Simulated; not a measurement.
Input file:

```
crystal:
  periodic: [false, false, false]
  atoms:
    - {symbol: Ti, position_ang: [0.016584, 0.002472, 0.482011]}
    - {symbol: H, position_ang: [0.043246, 0.034746, 2.195121]}
    - {symbol: C, position_ang: [1.938768, 0.068057, -0.198648]}
    - {symbol: H, position_ang: [2.543558, 0.317807, 0.694848]}
    - {symbol: H, position_ang: [2.090256, 0.845295, -0.966432]}
    - {symbol: H, position_ang: [2.262975, -0.910774, -0.591112]}
    - {symbol: C, position_ang: [-1.025329, 1.634398, -0.167700]}
    - {symbol: H, position_ang: [-1.746943, 1.872773, 0.636354]}
    - {symbol: H, position_ang: [-1.575728, 1.439645, -1.103536]}
    - {symbol: H, position_ang: [-0.346643, 2.492973, -0.309335]}
    - {symbol: C, position_ang: [-0.919502, -1.709533, -0.113936]}
    - {symbol: H, position_ang: [-1.948478, -1.499362, -0.452461]}
    - {symbol: H, position_ang: [-0.960966, -2.337042, 0.797530]}
    - {symbol: H, position_ang: [-0.371789, -2.251443, -0.902724]}
basis:
  gaussian: {orbitals: def2-TZVP, initial_orbitals: start.molden}
hamiltonian: {xc: pbe0, dispersion: d4}
scf: {omitted_lower_state_checks: [starts]}
output: {orbitals: {seedname: orbitals}}
```

Launched as:

```sh
dft run in.yaml --threads 4 --pin off --events-out ev --progress --plain --max-ram 3916MiB
```

Geometry: PBE0-D4/def2-SVP.

Computed with an electronic-structure code, RKS PBE0-D4/def2-TZVP.

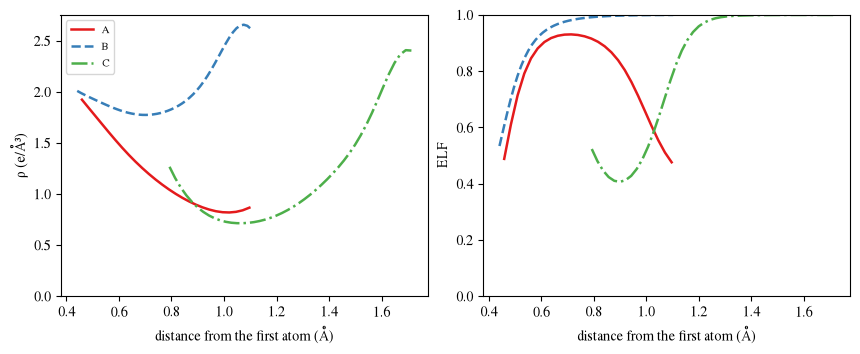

C3H10Ti. Electron density and electron localisation function along straight lines between neighbouring atoms. The curves leave out the atomic cores.

### Which curve belongs to which contact (C–H, C–Ti and Ti–H)? The first atom named is at distance zero.

Curve A: C–Ti (2.04 Å): ρ at the midpoint is about 0.82 e/Å³; the ELF peaks at about 0.95 in the valence shell of C, 0.7 Å from its nucleus, and is about 0.60 at the midpoint. Curve B: C–H (1.10 Å): the density is about 1.9 e/Å³ at the midpoint; the ELF climbs to about 1 towards the hydrogen, as it does in any bond to H: a covalent bond by its length. Curve C: Ti–H (1.71 Å): ρ at the midpoint is about 0.99 e/Å³; the ELF climbs to about 1 towards the hydrogen.

The PBE0-D4/def2-TZVP single point behind this (14 atoms in its input) needed 2.9 s (wall time) on 4 threads of Arm Neoverse V1. The host was shared with other jobs. The program was a development build.
